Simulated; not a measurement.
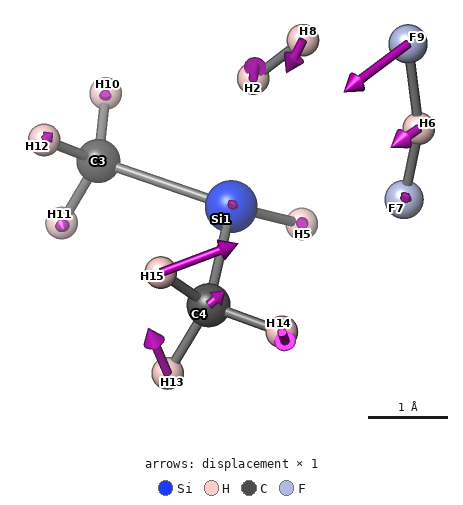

A constrained relaxation of C2H10F2Si. The starting structure is drawn; purple arrows show the displacements, at their true length. The two geometries are superimposed by the best rigid fit.

A ball-and-stick model, seen at a tilt.

The reaction that was planned forms Si1–F7, H6–F9, H2–H8 and breaks Si1–H2, H6–F7, H8–F9 (atoms numbered from 1 in input order).

Method: RKS PBE0-D4/def2-SVP. Set-up: held fixed: the distance between atoms 1 (Si) and 7 (F), the distance between atoms 6 (H) and 9 (F), the distance between atoms 2 (H) and 8 (H), the distance between atoms 1 (Si) and 2 (H), the distance between atoms 6 (H) and 7 (F), the distance between atoms 8 (H) and 9 (F), counting from 1; force threshold 0.04 eV/Å; at most 150 steps.

Question: Describe the change and its energy.

Answer: The largest move after the best rigid fit is that of F9, 1.15 Å. By element the largest moves are F 1.15 Å, H 1.07 Å, C 0.29 Å, Si 0.11 Å. Near-neighbour distances that change, for instance: Si1–H8 2.698 → 2.154 Å, Si1–C3 1.912 → 1.875 Å, Si1–C4 1.892 → 1.854 Å, Si1–H5 1.453 → 1.482 Å. Bond angles that change, for instance: Si1–C4–H15 111.5° → 107.7°, H13–C4–H14 107.9° → 110.9°, H13–C4–H15 107.6° → 109.7°. Among other motions, groups turn about Si1–C4 by about 40°. After 15 accepted moves (17 points after the start) the energy has fallen by 0.446 eV. Largest force component left free by the constraints: 0.96 eV/Å at the start, 0.022 eV/Å at the end. The line search rejected the trial steps at points 10, 13 of the run, counted from 0. The forces were under the threshold at step 14 (counted from 0), but the run went on from there. The run took 22 s on 8 threads of Arm Neoverse V2, on a shared host.
